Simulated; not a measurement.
**Single-point calculation of As2P3**

- system: As2P3 (P-3m1, 5 atoms in the cell)
- method: DFT PBE, scalar-relativistic, plane waves, PAW, no spin polarisation

The structure was made by swapping elements on the sites of another compound; it need not be a known phase. It belongs to a series of runs on one base structure; here: Ga3Ni2 type (P-3m1, No. 164). Figures and captions count atoms from 1; the log counts them from 0 in places.

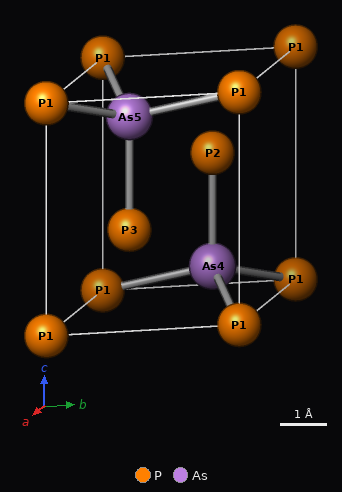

Figure 1. The structure as given in the input (ball-and-stick view of the cell of the calculation, seen slightly off an axis; atoms are numbered from 1 in the order of the input).

Results in brief

| quantity | value |
| --- | --- |
| outcome | converged |
| space group (tolerance 0.01 Å) | P-3m1 (164) |
| electrons treated | 45 |
| free energy | −11975.5921 eV |
| Fermi energy | 10.310 eV |
| gap on the k-point mesh | none (metallic) |
| pressure | 2.50 GPa |
| largest force (length of the vector) | 1.008 eV/Å |
| hardware | 1 thread of Intel Xeon (Granite Rapids), 192 GiB of memory available, shared host |
| wall time | 1.8 s |
| peak memory | 0.38 GiB |

Input
```yaml
crystal:
  lattice:
    - [4.4084203751, 0.0, 0.0]
    - [-2.2042101875, 3.8178040353, 0.0]
    - [0.0, 0.0, 5.3227610578]
  atoms:
    - { symbol: P, position: [0.0, 0.0, 0.0] }
    - { symbol: P, position: [0.3333333333, 0.6666666667, 0.625] }
    - { symbol: P, position: [0.6666666667, 0.3333333333, 0.375] }
    - { symbol: As, position: [0.3333333333, 0.6666666667, 0.138] }
    - { symbol: As, position: [0.6666666667, 0.3333333333, 0.862] }
basis:
  ecutwfc: 420
kpoints:
  mp_grid: { grid: [6, 6, 4] }
hamiltonian:
  xc: pbe
scf:
  occupations: { method: gaussian, width: 0.1 }
  lower_state_search: "off"
output:
  forces: true
  stress: true
  eigenvalues: true
```

Run as:
```bash
dft run input.yaml --threads 1 --pin off --max-ram 2560MiB --backend cpu --events-out ev --progress --plain --runs-dir out
```

Log
```
Engine: dft, x86_64-unknown-linux-gnu
Pseudopotentials: kind: paw
Pseudopotential: P, paw, valence charge 5, recommended cutoff 420 eV (normal), P.paw
Pseudopotential: As, paw, valence charge 15, recommended cutoff 420 eV (normal), As.paw
Functional definition: PBE
  parameter kappa = 0.804
  parameter beta = 0.06672455060314922
  exchange = pbe_x(kappa = kappa, mu = beta*pi^2/3)
  correlation = pbe_c(beta = beta)
Crystal: 5 atoms, lattice volume = 89.585 Å³
Basis set: ecut = 420 eV, 1763 PW (Γ), exchange–correlation on 60×60×72 points (8 copies of the dense FFT grid, shifted against one another)
Bands: 28, of which v1, the nominal top of the filled ones, is band 23 counted from 1 (22 counted from 0)
Symmetry: 12 space group operations
Space group: P-3m1 (ITA 164), of the structure as read, at distance tolerance 4.5e-5 Å
k-points: 24 of 144
Non-local potential: P, projectors of the file, l = 0: 2, l = 1: 2, l = 2: 2
Non-local potential: As, projectors of the file, l = 0: 2, l = 1: 2, l = 2: 3, l = 3: 1
PAW form: soft (Blöchl's): semilocal exchange-correlation on the pseudo side does not see the compensation charge
PAW one-centre angular grid: P, 110 points (default); XC on 64 Gauss nodes
PAW one-centre angular grid: As, 590 points (default); XC on 64 Gauss nodes
Initial density: superposition of atomic densities (neutral atoms: chi_scale 0, normalization atom), corrected by the library's trained network
Initial wavefunctions: pseudopotential atomic-orbital guess
Functional: x = pbe(κ = 0.804, μ = 0.2195149727645171), c = pbe(β = 0.06672455060314922)
SCF iter   1: F=—  HF=-11975.593212 eV  |F-HF|=—  |Δ(HF+E_count)|=         —  Δρ=2.60e-3  dr2=1.48e-2  ethr=1.77e-3  ⟨swp⟩=6.7  Hψ=3188  notcnv=0
preconditioner: auto → LDOS  [metal: Δε(μ)=0.043 eV  Ē_g=8.195 eV  σ=0.100 eV  W_gap=0.24  n_scr=22 (ndim 8)  ℏωp=19.6 eV  f_vac=0.013  D(μ)=3.64/eV (n_scr^D=22)  β→1.0]
SCF iter   2: F=—  HF=-11975.592321 eV  |F-HF|=—  |Δ(HF+E_count)|=   8.91e-4  Δρ=8.09e-4  dr2=1.21e-3  ethr=3.29e-5  ⟨swp⟩=2.2  Hψ=1018  notcnv=0
SCF iter   3: F=—  HF=-11975.592360 eV  |F-HF|=—  |Δ(HF+E_count)|=   3.91e-5  Δρ=5.02e-4  dr2=4.72e-4  ethr=2.70e-6  ⟨swp⟩=2.0  Hψ=1209  notcnv=0
SCF iter   4: F=—  HF=-11975.592140 eV  |F-HF|=—  |Δ(HF+E_count)|=   2.20e-4  Δρ=1.10e-4  dr2=2.81e-5  ethr=1.05e-6  ⟨swp⟩=2.0  Hψ=1209  notcnv=0
SCF iter   5: F=—  HF=-11975.592146 eV  |F-HF|=—  |Δ(HF+E_count)|=   6.41e-6  Δρ=3.28e-5  dr2=1.40e-6  ethr=6.26e-8  ⟨swp⟩=3.0  Hψ=1216  notcnv=0
SCF iter   6: F=—  HF=-11975.592147 eV  |F-HF|=—  |Δ(HF+E_count)|=   4.29e-7  Δρ=9.40e-6  dr2=1.07e-7  ethr=3.12e-9  ⟨swp⟩=2.0  Hψ=1198  notcnv=0
SCF iter   7: F=-11975.592147 eV  HF=-11975.592147 eV  |F-HF|=8.79e-9  |Δ(HF+E_count)|=   5.05e-8  Δρ=2.79e-6  dr2=1.37e-8  ethr=2.22e-10  ⟨swp⟩=7.4  Hψ=2963  notcnv=0
SCF 1 converged in 7 iterations: F = -11975.592147 eV  dr2 = 1.37e-8
  greatest PAW one-centre occupation: 0.999 electrons in one spin orbital (limit 2), on the As atom at site 4 (counted from 0), in its partial waves of l = 2
```

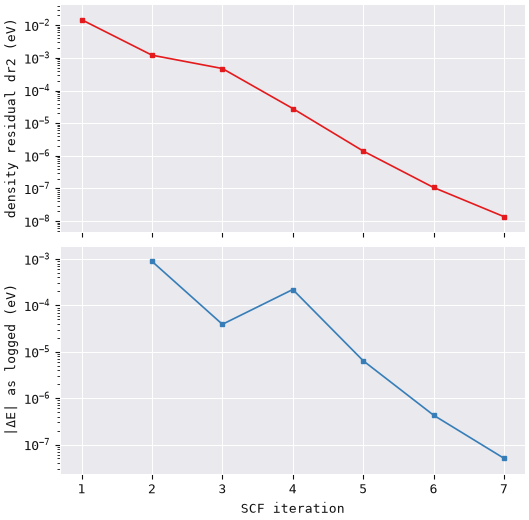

Figure 2. Convergence of the self-consistent field: density residual dr2 and size of the energy change against the SCF iteration. The residual falls at every step.

```
SCF converged after 7 iterations
Free energy (F): -11975.592147 eV
Harris-Foulkes:  -11975.592147 eV  (|F-HF|=8.79e-9)
Internal energy: -11975.574642 eV  (E = F + TS)
E sigma→0 (E₀):  -11975.583394 eV
Entropy (-TS):   -0.017504 eV (-3.501 meV/atom)
Fermi energy:    10.309694 eV
--- Per-component energies (eV) ---
  E_band       = -421.559632
  E_kinetic    = 410.745076
  E_local      = -4151.679796  (includes V_loc(G=0)·N_el)
  E_nonlocal   = -1239.678025
  E_hartree    = 2226.892585
  E_xc         = -341.116241
  E_vxc        = -338.685538  (∫ρ·V_xc dr)
  E_paw        = -5376.650770  (= ΣΔE_a)
  E_vpaw       = 443.955952  (= ΣTr[D̂ρ^β])
  E_aug_tail   = 0.000026  (compensation charges beyond the density's cutoff)
  E_ewald      = -3504.087497
  E_smearing   = -0.017504  (= −TS)
  E_closure    = 0.000000  (closes the sum)
  Σ components = -11975.592147   (vs F -11975.592147, Δ=0.00e0)
--- Forces (eV/Å), atoms counted from 1 ---
  atom   1  P      0.00000000     0.00000000     0.00000000
  atom   2  P      0.00000000     0.00000000    -0.96729713
  atom   3  P     -0.00000000    -0.00000000     0.96729713
  atom   4  As     0.00000000    -0.00000000     1.00845538
  atom   5  As    -0.00000000     0.00000000    -1.00845538
  max |Σ_I F_I| component: 5.78e-19 eV/Å
--- Stress (GPa, compression-positive) ---
        1.583497      -0.000000      -0.000000
        0.000000       1.583497       0.000000
       -0.000000       0.000000       4.338670
  P = ⅓ Tr σ = 2.5019 GPa (25.019 kbar)
--- Band table (eV; the first three rows and the last of 24) ---
  k-point 0: bands = ["-26.1315", "-26.1315", "-26.1243", "-26.1243", "-26.1207", "-26.1115", "-26.1103", "-26.1103", "-26.0993", "-26.0993", "-5.3508", "-0.3995", "-0.1126", "1.7171", "3.8857", "5.4327", "5.4327", "6.0913", "6.0913", "7.1206", "7.1481", "9.8236", "9.8236", "9.9061", "9.9061", "10.3355", "13.3326", "13.3326"]
  k-point 1: bands = ["-26.1315", "-26.1315", "-26.1244", "-26.1244", "-26.1207", "-26.1114", "-26.1103", "-26.1103", "-26.0993", "-26.0993", "-5.1264", "-2.0853", "1.5113", "2.1596", "3.7021", "5.7153", "5.7153", "5.8797", "6.1654", "6.1654", "8.1879", "8.1879", "9.5510", "9.8069", "10.5322", "10.5322", "11.8537", "14.0966"]
  k-point 2: bands = ["-26.1315", "-26.1315", "-26.1244", "-26.1244", "-26.1206", "-26.1113", "-26.1102", "-26.1102", "-26.0993", "-26.0993", "-4.7916", "-2.9835", "2.2479", "2.6522", "3.1513", "6.1812", "6.1812", "6.3668", "6.3668", "7.0624", "7.0624", "7.0761", "7.7061", "10.3123", "10.3123", "10.7647", "12.7687", "12.7716"]
  k-point 23: bands = ["-26.1316", "-26.1204", "-26.1204", "-26.1196", "-26.1178", "-26.1178", "-26.1139", "-26.1101", "-26.1101", "-26.1001", "-1.9640", "-1.9640", "-0.9948", "-0.7496", "-0.7496", "4.4716", "7.4816", "7.4816", "8.4514", "8.7300", "8.7300", "9.8131", "9.8882", "9.8882", "10.9720", "10.9720", "13.1639", "14.0666"]
```

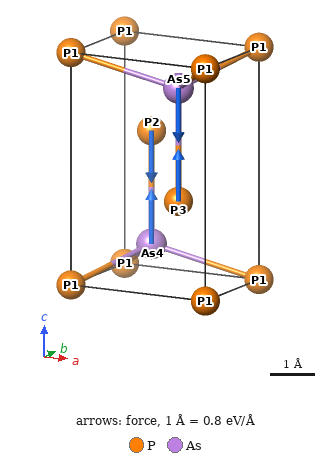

Figure 3. Forces on the atoms as blue arrows (ball-and-stick view of the cell of the calculation, seen slightly off an axis; atoms are numbered from 1 in the order of the input). The largest act on As4, As5 (1.01 eV/Å); P2, P3 (0.97 eV/Å). The geometry is not a stationary point of this energy.

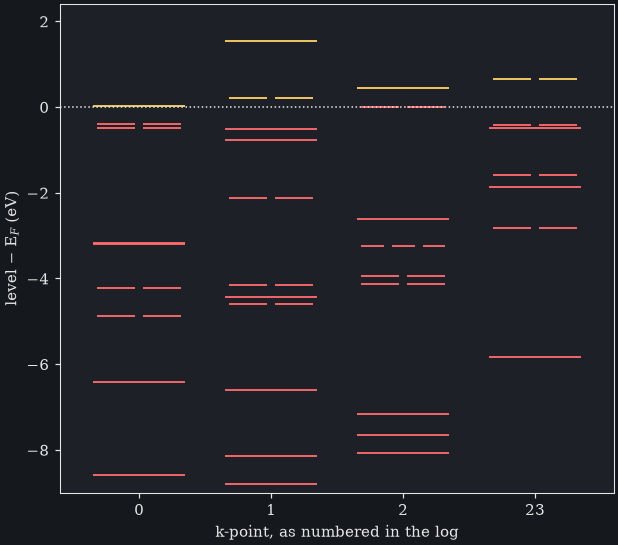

Figure 4. Kohn–Sham levels near the Fermi level (dotted) at the few k-points that the log prints; levels within 0.02 eV of each other stand side by side. The system is metallic on the full mesh.
